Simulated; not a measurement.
**Run report: Ru, geometry relaxation**

Ru (Im-3m, 1 atom in the cell), computed with DFT, PBEsol, PAW with the program's default frozen-core files, scalar-relativistic, no spin polarisation.

The structure was built on a prototype by a generator; it need not be a known phase. It belongs to a series of runs on one base structure; here: cell relaxed at zero pressure. Figures and captions count atoms from 1; the log counts them from 0 in places.

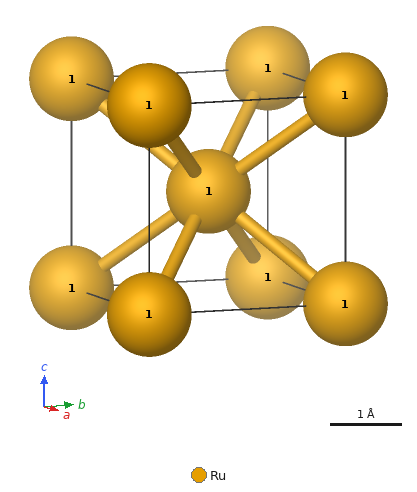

*The input geometry (ball-and-stick view of the cell 2 times as large as that of the calculation, set on its symmetry axes, seen slightly off an axis; atoms are numbered from 1 in the order of the input). An atom can appear more than once, as a periodic image.*

Near neighbours in the periodic cell (some may lie outside the picture): Ru has 8 Ru at 2.59 Å.

Key numbers

| quantity | value |
| --- | --- |
| outcome | converged |
| space group (tolerance 0.01 Å) | Im-3m (229) |
| electrons treated | 16 |
| free energy | −5815.8727 eV |
| Fermi energy | 23.146 eV |
| pressure | 0.00 GPa |
| final volume | 13.77 Å³ |
| largest force (length of the vector) at the end | under 0.001 eV/Å |
| final cell | a = 2.615 Å, b = 2.615 Å, c = 2.615 Å, α = 109.47°, β = 109.47°, γ = 109.47° |
| hardware | 1 thread of Intel Xeon (Granite Rapids), 32 GiB of memory available, shared host |
| wall time | 11 s |
| peak memory | 0.41 GiB |

Input
```yaml
crystal:
  lattice:
    - [-1.4933408513, 1.4933408513, 1.4933408513]
    - [1.4933408513, -1.4933408513, 1.4933408513]
    - [1.4933408513, 1.4933408513, -1.4933408513]
  atoms:
    - { symbol: Ru, position: [0.0, 0.0, 0.0] }
kpoints:
  mp_grid: { grid: [24, 24, 24] }
scf:
  occupations: { method: fermi_dirac, width: 0.1 }
hamiltonian:
  xc: pbesol
  pseudopotentials: { kind: paw }
output:
  forces: true
  stress: true
relax:
  f_tol: 0.005
  max_steps: 40
  cell: {}
```

Command:
```bash
dft run input.yaml --threads 1 --pin off --max-ram 3584MiB --backend cpu --events-out ev --progress --plain --runs-dir out
```

What the program printed
```
Engine: dft, x86_64-unknown-linux-gnu
Pseudopotentials: kind: paw
Pseudopotential: Ru, paw, valence charge 16, recommended cutoff 420 eV (normal), Ru.paw
Functional definition: PBEsol
  exchange = pbesol_x
  correlation = pbesol_c
Crystal: 1 atoms, lattice volume = 13.321 Å³
Basis set: ecut = 420 eV, 249 PW (Γ), exchange–correlation on 36×36×36 points (8 copies of the dense FFT grid, shifted against one another)
Bands: 12, of which v1, the nominal top of the filled ones, is band 8 counted from 1 (7 counted from 0)
Symmetry: 48 space group operations
Space group: Im-3m (ITA 229), of the structure as read, at distance tolerance 2.4e-5 Å
k-points: 413 of 13824
Non-local potential: Ru, projectors of the file, l = 0: 3, l = 1: 2, l = 2: 2, l = 3: 1
PAW form: soft (Blöchl's): semilocal exchange-correlation on the pseudo side does not see the compensation charge
PAW frozen core: Ru, regenerated for the run's functional, and the local potential with it (the file was generated under x = pbe(κ = 0.804, μ = 0.2195149727645171), c = pbe(β = 0.06672455060314922))
PAW one-centre angular grid: Ru, 590 points (default); XC on 64 Gauss nodes
Initial density: superposition of atomic densities (neutral atoms: chi_scale 0, normalization atom), corrected by the library's trained network
Initial wavefunctions: pseudopotential atomic-orbital guess
Functional: x = pbesol(κ = 0.804, μ = 0.12345679012345678), c = pbesol(β = 0.046)
SCF iter   1: F=—  HF=-5815.860726 eV  |F-HF|=—  |Δ(HF+E_count)|=         —  Δρ=8.36e-3  dr2=7.28e-3  ethr=1.77e-3  ⟨swp⟩=5.0  Hψ=27480  notcnv=0
preconditioner: auto → none  [metal: Δε(μ)=0.001 eV  Ē_g=11.529 eV  σ=0.100 eV  W_gap=0.00  n_scr=0 (ndim 8)  ℏωp=28.8 eV  f_vac=0.000  D(μ)=1.73/eV (n_scr^D=18)]
SCF iter   2: F=—  HF=-5815.857765 eV  |F-HF|=—  |Δ(HF+E_count)|=   2.96e-3  Δρ=2.33e-3  dr2=1.96e-4  ethr=4.55e-5  ⟨swp⟩=2.3  Hψ=11669  notcnv=0
SCF iter   3: F=—  HF=-5815.857757 eV  |F-HF|=—  |Δ(HF+E_count)|=   8.70e-6  Δρ=1.15e-3  dr2=3.40e-5  ethr=1.22e-6  ⟨swp⟩=2.6  Hψ=7948  notcnv=0
SCF iter   4: F=—  HF=-5815.857772 eV  |F-HF|=—  |Δ(HF+E_count)|=   1.50e-5  Δρ=1.65e-4  dr2=7.02e-7  ethr=2.13e-7  ⟨swp⟩=1.0  Hψ=4956  notcnv=0
iter 5 did not close the SCF: its close was put off for the readings that it lacked (scf_convergence_deferred on its scf_iter line)
SCF iter   5: F=-5815.857772 eV  HF=-5815.857772 eV  |F-HF|=3.95e-9  |Δ(HF+E_count)|=   4.86e-7  Δρ=1.88e-5  dr2=1.80e-8  ethr=4.39e-9  ⟨swp⟩=2.2  Hψ=7502  notcnv=0
SCF iter   6: F=-5815.857772 eV  HF=-5815.857772 eV  |F-HF|=9.09e-13  |Δ(HF+E_count)|=   1.03e-9  Δρ=1.25e-6  dr2=6.25e-11  ethr=1.13e-10  ⟨swp⟩=2.1  Hψ=16680  notcnv=0
SCF 1 converged in 6 iterations: F = -5815.857772 eV  dr2 = 6.25e-11
  greatest PAW one-centre occupation: 0.998 electrons in one spin orbital (limit 2), on the Ru atom at site 0 (counted from 0), in its partial waves of l = 0
relax step   1: F+E_penalty+E_count = -5815.85777226 eV  Δ(F+E_penalty+E_count) = +0.000e0 eV  max|allowed force component| = 0.000e0 eV/Å  Δτ_max = 0.0000 Å  P = +11.049 GPa  Ω = 13.321 Å³  (6 SCF iters, dr2 threshold 1.00e-7 eV, accepted)
Crystal: 1 atoms, lattice volume = 14.168 Å³
Initial density: handed on by an earlier stage of this run
Initial wavefunctions: those handed on with the density
iter 1 solved again at ethr=1.53e-5 eV; its pass at ethr=3.10e-3 eV (dr2=2.45e-3 eV) is discarded
SCF iter   1: F=—  HF=-5815.862196 eV  |F-HF|=—  |Δ(HF+E_count)|=         —  Δρ=4.76e-3  dr2=2.49e-3  ethr=1.53e-5  ⟨swp⟩=2.0  Hψ=36058  notcnv=0
preconditioner: auto → none  [metal: Δε(μ)=0.006 eV  Ē_g=10.903 eV  σ=0.100 eV  W_gap=0.01  n_scr=0 (ndim 8)  ℏωp=27.9 eV  f_vac=0.000  D(μ)=1.95/eV (n_scr^D=18)]
SCF iter   2: F=—  HF=-5815.861730 eV  |F-HF|=—  |Δ(HF+E_count)|=   4.66e-4  Δρ=2.24e-3  dr2=2.52e-4  ethr=1.53e-5  ⟨swp⟩=2.1  Hψ=6789  notcnv=0
SCF iter   3: F=—  HF=-5815.861724 eV  |F-HF|=—  |Δ(HF+E_count)|=   6.26e-6  Δρ=8.87e-4  dr2=4.33e-5  ethr=1.58e-6  ⟨swp⟩=2.7  Hψ=8553  notcnv=0
SCF iter   4: F=—  HF=-5815.861732 eV  |F-HF|=—  |Δ(HF+E_count)|=   7.73e-6  Δρ=5.44e-5  dr2=1.37e-7  ethr=2.71e-7  ⟨swp⟩=1.3  Hψ=5444  notcnv=0
SCF iter   5: F=-5815.861732 eV  HF=-5815.861732 eV  |F-HF|=4.43e-9  |Δ(HF+E_count)|=   1.58e-7  Δρ=9.53e-6  dr2=5.12e-9  ethr=6.25e-10  ⟨swp⟩=4.0  Hψ=16735  notcnv=0
SCF 2 converged in 5 iterations: F = -5815.861732 eV  dr2 = 5.12e-9
relax step   2: F+E_penalty+E_count = -5815.86173200 eV  Δ(F+E_penalty+E_count) = -3.960e-3 eV  max|allowed force component| = 0.000e0 eV/Å  Δτ_max = 0.0000 Å  P = -8.312 GPa  Ω = 14.168 Å³  energy of the carried Pulay correction = -2.602e-4 eV  (5 SCF iters, dr2 threshold 1.00e-7 eV, accepted)
Crystal: 1 atoms, lattice volume = 13.792 Å³
iter 1 solved again at ethr=3.74e-6 eV; its pass at ethr=3.10e-3 eV (dr2=5.98e-4 eV) is discarded
SCF iter   1: F=—  HF=-5815.872605 eV  |F-HF|=—  |Δ(HF+E_count)|=         —  Δρ=2.16e-3  dr2=5.01e-4  ethr=3.74e-6  ⟨swp⟩=2.0  Hψ=34215  notcnv=0
preconditioner: auto → none  [metal: Δε(μ)=0.012 eV  Ē_g=11.168 eV  σ=0.100 eV  W_gap=0.03  n_scr=0 (ndim 8)  ℏωp=28.3 eV  f_vac=0.000  D(μ)=1.85/eV (n_scr^D=18)]
SCF iter   2: F=—  HF=-5815.872500 eV  |F-HF|=—  |Δ(HF+E_count)|=   1.06e-4  Δρ=9.76e-4  dr2=4.53e-5  ethr=3.13e-6  ⟨swp⟩=2.2  Hψ=6831  notcnv=0
SCF iter   3: F=—  HF=-5815.872495 eV  |F-HF|=—  |Δ(HF+E_count)|=   4.89e-6  Δρ=3.94e-4  dr2=7.90e-6  ethr=2.83e-7  ⟨swp⟩=2.3  Hψ=8435  notcnv=0
SCF iter   4: F=-5815.872496 eV  HF=-5815.872496 eV  |F-HF|=6.30e-8  |Δ(HF+E_count)|=   1.56e-6  Δρ=4.24e-5  dr2=6.81e-8  ethr=6.25e-10  ⟨swp⟩=3.3  Hψ=18500  notcnv=0
SCF 3 converged in 4 iterations: F = -5815.872496 eV  dr2 = 6.81e-8
relax step   3: F+E_penalty+E_count = -5815.87249633 eV  Δ(F+E_penalty+E_count) = -1.076e-2 eV  max|allowed force component| = 0.000e0 eV/Å  Δτ_max = 0.0000 Å  P = -0.545 GPa  Ω = 13.792 Å³  energy of the carried Pulay correction = -1.465e-4 eV  (4 SCF iters, dr2 threshold 1.00e-7 eV, accepted)
Crystal: 1 atoms, lattice volume = 13.767 Å³
iter 1 solved again at ethr=1.33e-8 eV; its pass at ethr=3.10e-3 eV (dr2=2.13e-6 eV) is discarded
SCF iter   1: F=—  HF=-5815.872548 eV  |F-HF|=—  |Δ(HF+E_count)|=         —  Δρ=1.67e-4  dr2=2.40e-6  ethr=1.33e-8  ⟨swp⟩=2.0  Hψ=32552  notcnv=0
preconditioner: auto → none  [metal: Δε(μ)=0.012 eV  Ē_g=11.187 eV  σ=0.100 eV  W_gap=0.03  n_scr=0 (ndim 8)  ℏωp=28.3 eV  f_vac=0.000  D(μ)=1.85/eV (n_scr^D=18)]
SCF iter   2: F=—  HF=-5815.872545 eV  |F-HF|=—  |Δ(HF+E_count)|=   2.83e-6  Δρ=8.31e-5  dr2=3.08e-7  ethr=1.33e-8  ⟨swp⟩=2.1  Hψ=6746  notcnv=0
SCF iter   3: F=-5815.872545 eV  HF=-5815.872545 eV  |F-HF|=1.80e-8  |Δ(HF+E_count)|=   5.21e-8  Δρ=3.13e-5  dr2=5.01e-8  ethr=6.25e-10  ⟨swp⟩=4.0  Hψ=16405  notcnv=0
SCF 4 converged in 3 iterations: F = -5815.872545 eV  dr2 = 5.01e-8
relax step   4: F+E_penalty+E_count = -5815.87254544 eV  Δ(F+E_penalty+E_count) = -4.911e-5 eV  max|allowed force component| = 0.000e0 eV/Å  Δτ_max = 0.0000 Å  P = +0.007 GPa  Ω = 13.767 Å³  energy of the carried Pulay correction = -1.390e-4 eV  (3 SCF iters, dr2 threshold 1.00e-7 eV, accepted)
Initial wavefunctions: pseudopotential atomic-orbital guess (no wavefunctions were taken with the density)
iter 1 solved again at ethr=1.02e-7 eV; its pass at ethr=3.10e-3 eV (dr2=1.63e-5 eV) is discarded
SCF iter   1: F=—  HF=-5815.872667 eV  |F-HF|=—  |Δ(HF+E_count)|=         —  Δρ=9.62e-5  dr2=1.27e-7  ethr=1.02e-7  ⟨swp⟩=3.1  Hψ=42088  notcnv=0
SCF iter   2: F=—  HF=-5815.872665 eV  |F-HF|=—  |Δ(HF+E_count)|=   2.65e-6  Δρ=4.82e-5  dr2=2.79e-8  ethr=7.92e-10  ⟨swp⟩=2.2  Hψ=8289  notcnv=0
SCF iter   3: F=—  HF=-5815.872665 eV  |F-HF|=—  |Δ(HF+E_count)|=   5.83e-8  Δρ=9.98e-6  dr2=5.90e-9  ethr=1.74e-10  ⟨swp⟩=2.2  Hψ=7239  notcnv=0
SCF iter   4: F=—  HF=-5815.872665 eV  |F-HF|=—  |Δ(HF+E_count)|=  7.00e-11  Δρ=6.68e-7  dr2=1.65e-11  ethr=3.69e-11  ⟨swp⟩=2.6  Hψ=7880  notcnv=0
SCF iter   5: F=-5815.872665 eV  HF=-5815.872665 eV  |F-HF|=0.00e0  |Δ(HF+E_count)|=  9.09e-13  Δρ=5.12e-8  dr2=6.34e-14  ethr=1.00e-12  ⟨swp⟩=4.5  Hψ=17838  notcnv=0
SCF 5 converged in 5 iterations: F = -5815.872665 eV  dr2 = 6.34e-14
relax step   5: F+E_penalty+E_count = -5815.87266485 eV  Δ(F+E_penalty+E_count) = -1.194e-4 eV  max|allowed force component| = 0.000e0 eV/Å  Δτ_max = 0.0000 Å  P = -0.003 GPa  Ω = 13.767 Å³  stress off target by 3.18e-3 GPa  SCF on the basis re-selected at this cell (its energy is not comparable with the rows above)  (5 SCF iters)
```

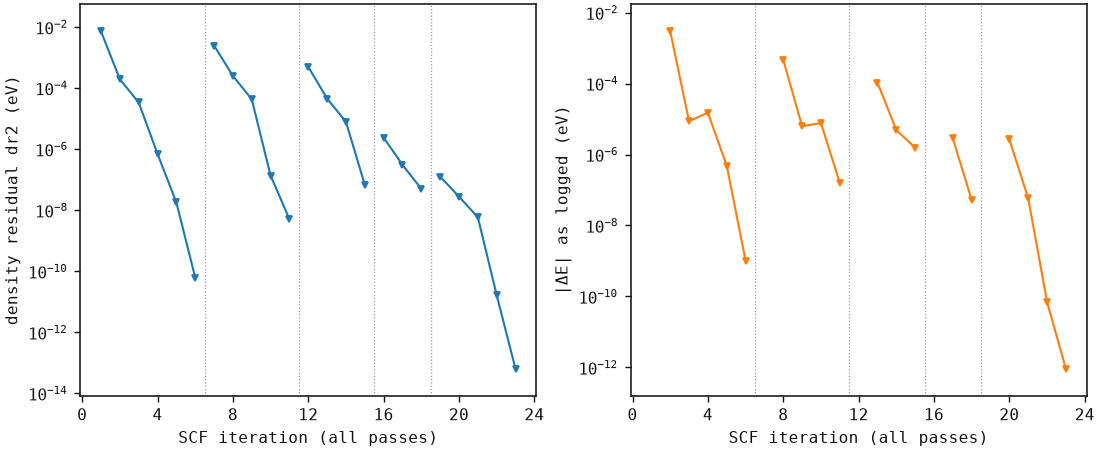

*Convergence of the self-consistent field: density residual dr2 and size of the energy change against the SCF iteration. The dotted lines part the SCF passes of the relaxation: geometry steps, rejected trials and re-solves on a re-selected basis.*

The 5 passes take 3 to 6 iterations each, 23 in all.

```
basis re-selected at this cell: Δ(F+E_penalty+E_count) = -1.194e-4 eV, ΔP = -0.010 GPa vs the last step (what re-selecting the basis moved, of the pressure what is left beyond the Pulay correction that the steps carried, after the strain that the cell walked since its last selection, with what the two solves' SCF thresholds leave and, on support functions, any second-order correction that the steps lacked; it is no measure of the basis error at this ecutwfc). This SCF's stress stands 3.18e-3 GPa from its target on what of the cell is left free (relax.cell.stress_tol is 5.00e-2 GPa) and its largest allowed force component is 0.00e0 eV/Å (relax.f_tol is 5.00e-3 eV/Å): within both
SCF converged after 5 iterations
Free energy (F): -5815.872665 eV
Harris-Foulkes:  -5815.872665 eV  (|F-HF|=0.00e0)
Internal energy: -5815.811481 eV  (E = F + TS)
E sigma→0 (E₀):  -5815.842073 eV
Entropy (-TS):   -0.061184 eV (-61.184 meV/atom)
Fermi energy:    23.145650 eV
--- Per-component energies (eV) ---
  E_band       = -58.756996
  E_kinetic    = 514.377908
  E_local      = -1274.124613  (includes V_loc(G=0)·N_el)
  E_nonlocal   = 345.842961
  E_hartree    = 408.185487
  E_xc         = -189.227490
  E_vxc        = -238.352742  (∫ρ·V_xc dr)
  E_paw        = -3399.781881  (= ΣΔE_a)
  E_vpaw       = -222.871280  (= ΣTr[D̂ρ^β])
  E_aug_tail   = -0.000211  (compensation charges beyond the density's cutoff)
  E_ewald      = -2221.336939
  E_core_change = 0.253296  (= ΣΔE_core)
  E_smearing   = -0.061184  (= −TS)
  E_closure    = 0.000000  (closes the sum)
  Σ components = -5815.872665   (vs F -5815.872665, Δ=0.00e0)
--- Forces (eV/Å), atoms counted from 1 ---
  atom   1  Ru     0.00000000    -0.00000000     0.00000000
  max |Σ_I F_I| component: 3.70e-32 eV/Å
--- Stress (GPa, compression-positive) ---
       -0.003182      -0.000000       0.000000
       -0.000000      -0.003182       0.000000
        0.000000       0.000000      -0.003182
  P = ⅓ Tr σ = -0.0032 GPa (-0.032 kbar)
--- Relaxed structure (4 steps of the walk, 4 accepted, 1 SCFs on fresh bases) ---
  F+E_penalty+E_count = -5815.87266485 eV   max|allowed force component| = 0.000e0 eV/Å   (the final SCF, on the basis selected at the relaxed cell)
  cell:  # Å, volume = 13.7671 Å³
    - [-1.5098272202253418, 1.5098272202253418, 1.5098272202253418]
    - [1.5098272202253418, -1.5098272202253418, 1.5098272202253418]
    - [1.5098272202253418, 1.5098272202253418, -1.5098272202253418]
  atoms:
    - { symbol: Ru, position: [0.0, 0.0, 0.0] }
```

Trajectory as extended XYZ (Å, eV, eV/Å), 5 frames, from step=1 to step=5
```
1
Lattice="-1.4933 1.4933 1.4933 1.4933 -1.4933 1.4933 1.4933 1.4933 -1.4933" Properties=species:S:1:pos:R:3:forces:R:3 step=1 energy=-5815.85777 pressure_GPa=11.05
Ru    0.0000    0.0000    0.0000    0.0000   0.0000   0.0000
1
Lattice="-1.5244 1.5244 1.5244 1.5244 -1.5244 1.5244 1.5244 1.5244 -1.5244" Properties=species:S:1:pos:R:3:forces:R:3 step=2 energy=-5815.86173 pressure_GPa=-8.31
Ru    0.0000    0.0000    0.0000    0.0000   0.0000   0.0000
1
Lattice="-1.5107 1.5107 1.5107 1.5107 -1.5107 1.5107 1.5107 1.5107 -1.5107" Properties=species:S:1:pos:R:3:forces:R:3 step=3 energy=-5815.87250 pressure_GPa=-0.55
Ru    0.0000    0.0000    0.0000    0.0000   0.0000   0.0000
1
Lattice="-1.5098 1.5098 1.5098 1.5098 -1.5098 1.5098 1.5098 1.5098 -1.5098" Properties=species:S:1:pos:R:3:forces:R:3 step=4 energy=-5815.87255 pressure_GPa=0.01
Ru    0.0000    0.0000    0.0000    0.0000   0.0000   0.0000
1
Lattice="-1.5098 1.5098 1.5098 1.5098 -1.5098 1.5098 1.5098 1.5098 -1.5098" Properties=species:S:1:pos:R:3:forces:R:3 step=5 energy=-5815.87266 pressure_GPa=-0.00
Ru    0.0000    0.0000    0.0000    0.0000   0.0000   0.0000
```
